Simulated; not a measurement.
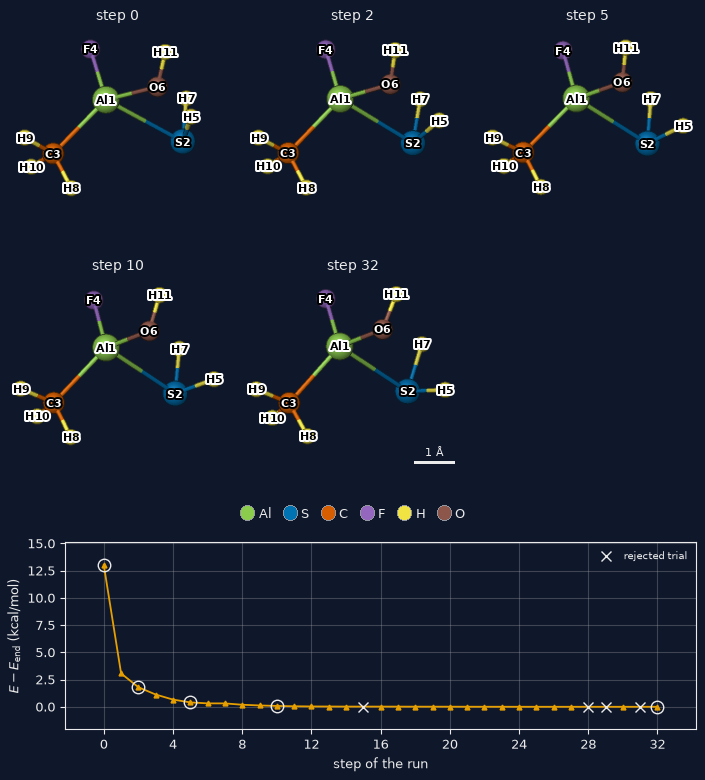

Frames of a relaxation of CH₆AlFOS (started from a transition state, displaced along its imaginary mode), marked on the history of the run. The picture is a ball-and-stick view, seen from a free direction.

Method: RKS PBE0-D4/def2-TZVP. Set-up: force threshold 0.005 eV/Å; at most 200 steps.

What happens along the run?

Answer. The largest move after the best rigid fit is that of H5, 0.81 Å. By element the largest moves are H 0.81 Å, O 0.42 Å, S 0.33 Å, Al 0.14 Å, C 0.04 Å, F 0.02 Å. Near-neighbour distances that change, for instance: S2–H5 1.223 → 1.344 Å, Al1–S2 2.544 → 2.590 Å, Al1–O6 1.726 → 1.712 Å, O6–H11 0.965 → 0.955 Å. Among the angles between lasting bonds that change: Al1–S2–H5 60.2° → 91.8°, S2–Al1–O6 78.9° → 97.4°, S2–Al1–F4 101.1° → 92.9°. Among other motions, groups turn about Al1–O6 by about 25°. After 28 accepted moves (32 points after the start) the energy has fallen by 13.0 kcal/mol. The largest force component goes from 4.8 to 0.0035 eV/Å. The line search rejected the trial steps at points 15, 28, 29, 31 of the run, counted from 0. From step 0 to 2: H5 moves most (0.35 Å), energy −11.2 kcal/mol. From step 2 to 5: H5 moves most (0.33 Å), energy −1.40 kcal/mol. From step 5 to 10: O and H atoms move most (0.14 Å), energy −0.32 kcal/mol. From step 10 to 32: H atoms move most (0.27 Å), energy −0.08 kcal/mol.

```tsv
step	E − E(0), kcal/mol	largest force component, eV/Å	note
0	0.00	4.8394	
1	-9.96	1.0700	
2	-11.22	0.7341	
3	-11.89	0.4307	
4	-12.36	0.2976	
5	-12.62	0.3431	
6	-12.70	0.1771	
7	-12.71	0.4829	
8	-12.83	0.1545	
9	-12.90	0.0476	
10	-12.94	0.0976	
11	-12.97	0.1617	
12	-12.99	0.0817	
13	-12.99	0.0334	
15	-13.00	0.0625	rejected
16	-13.00	0.0111	
17	-13.00	0.0135	
18	-13.01	0.0196	
19	-13.01	0.0687	
20	-13.01	0.0409	
22	-13.02	0.0126	
23	-13.02	0.0219	
24	-13.02	0.0213	
25	-13.02	0.0118	
26	-13.02	0.0075	
27	-13.02	0.0060	
29	-13.02	0.0446	rejected
30	-13.02	0.0049	
31	-13.02	0.0063	rejected
32	-13.02	0.0035
```

Timing: the PBE0-D4/def2-TZVP run behind this (11 atoms in its input) took 35 s (wall time) on 8 threads of Intel Xeon 6975P-C. Command: `dft run in.yaml --threads 8 --pin off --events-out ev --progress --plain --max-ram 19148MiB`. The host was shared with other jobs. The program was a development build.
